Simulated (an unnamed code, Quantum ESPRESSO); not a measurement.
# black arsenene, 1 layer: the gap on the mesh at a withheld member of a series

How the rows were computed: Quantum ESPRESSO 7.5, PBE, SG15 norm-conserving. Cell and atoms are relaxed under PBE (GBRV files) and held. Screened hybrids with norm-conserving files, screening 0.106 per bohr, fixed occupations, a 6×8×1 mesh with exchange on 3×4×1 q points. Levels count from the potential in the middle of the vacuum. The series steps the share of short-range exact exchange (0.25 is HSE06, 0 is PBE).

| share of short-range exact exchange | gap on the mesh (eV) |
| --- | --- |
| 0 | 0.876 |
| 0.1 | 1.083 |
| 0.15 | 1.192 |
| 0.25 | 1.416 |
| 0.3 | 1.533 |
| 0.4 | 1.774 |

One more run was made and is withheld. What is the gap on the mesh at 0.2?

By hand: The rows at 0.15 and 0.25 give a slope of (1.416 − (1.192))/(0.25 − (0.15)) = 2.24, so a straight line gives 1.304 eV. A parabola through these and the row at 0.1 gives 1.303 eV.

**The withheld run.** 1.303 eV. The line misses by +0.001 and the parabola by 0.000 eV. Both misses are under 5 % of the step from the nearer row.

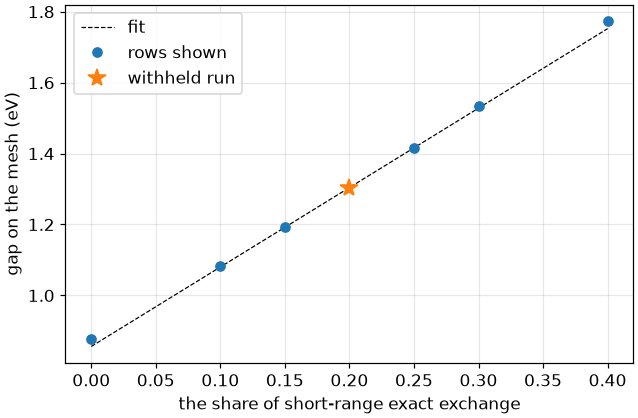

The rows shown, the fit and the withheld run.

Caveats: Gaps are those of the mesh; no spin-orbit coupling; the q mesh was not tested; the geometry stays that of PBE.

Measured cost of this study's runs, whether or not they are used above (As, 4 atoms), all on 4 MPI ranks of Intel Xeon Platinum 8259CL at 2.50GHz (Skylake/Cascade Lake), shared host:

| program | run | level | k-mesh | cutoff | runs | wall time |
| --- | --- | --- | --- | --- | --- | --- |
| Quantum ESPRESSO's pw.x | SCF | PBE | 6×8×1 | 60 Ry | 1 | 24 s |
| Quantum ESPRESSO's pp.x | post-processing | PBE | – | – | 1 | 1.8 s |
| Quantum ESPRESSO's pw.x | SCF | screened hybrid | 6×8×1 | 60 Ry | 5 | 2.1 to 5.7 min each |
| Quantum ESPRESSO's pp.x | post-processing | screened hybrid | – | – | 5 | 1.7 to 2 s each |
| Quantum ESPRESSO's pw.x | SCF | HSE06 | 6×8×1 | 60 Ry | 1 | 4.4 min |
| Quantum ESPRESSO's pp.x | post-processing | HSE06 | – | – | 1 | 1.9 s |

Each time is that of one step. Some steps read the files of earlier runs, which need not all be listed here.
